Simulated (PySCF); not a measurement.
```xyz
17

O     1.9853   -0.4192   -1.2976
C     1.8382   -0.3863   -0.1054
O     2.8336   -0.6035    0.7558
C     0.5336   -0.1041    0.5950
C    -0.0181    1.2699    0.1672
O    -1.3110    1.4690    0.6897
C    -2.1849    0.4606    0.2821
O    -1.7866   -0.8073    0.7081
C    -0.5230   -1.1508    0.1890
H     3.6635   -0.7880    0.2858
H     0.6780   -0.1251    1.6773
H    -0.0365    1.3173   -0.9329
H     0.5952    2.0835    0.5575
H    -2.2801    0.4721   -0.8243
H    -3.1491    0.6659    0.7505
H    -0.2836   -2.1345    0.5960
H    -0.5617   -1.2075   -0.9102
```

Geometry: GFN2-xTB.

Level of theory: PySCF, PBE0/pcSseg-1, SCF density, gas phase, non-relativistic.

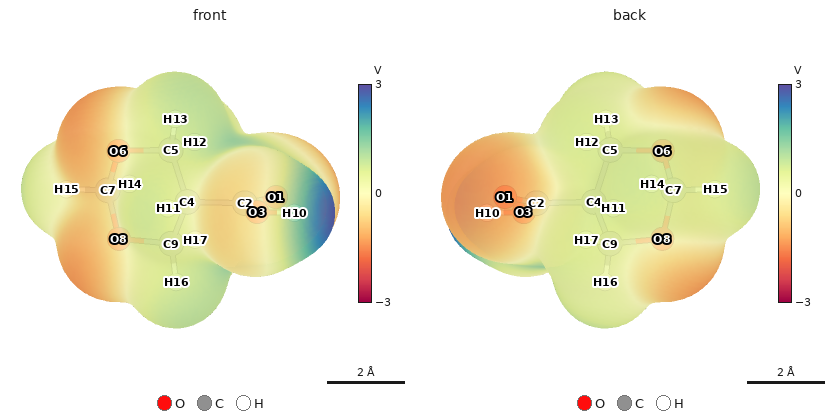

C₅H₈O₄ (SMILES O=C(O)C1COCOC1). The electrostatic potential painted on the density surface at 0.002 e/bohr³, seen from the front and from behind; the colour scale runs from red (negative) to blue (positive).

Question: Which sites attract a positive test charge, and which a negative one?

Answer: A positive charge is drawn to the negative regions and a negative charge to the positive ones. The most negative region (about −1.4 V) lies over O1, the most positive (about +2.8 V) over H10. O1 is a likely acceptor of a hydrogen bond.

Question: How polar is the molecule by this calculation?

Answer: Its dipole moment is 1.34 D.

Timing: the PBE0/pcSseg-1 NMR shielding run behind this (17 atoms in its input) needed 2.1 min of wall time on one thread of Intel Xeon at 2.5 GHz, with a peak memory of 0.86 GiB. The host was shared, so the time is rough.
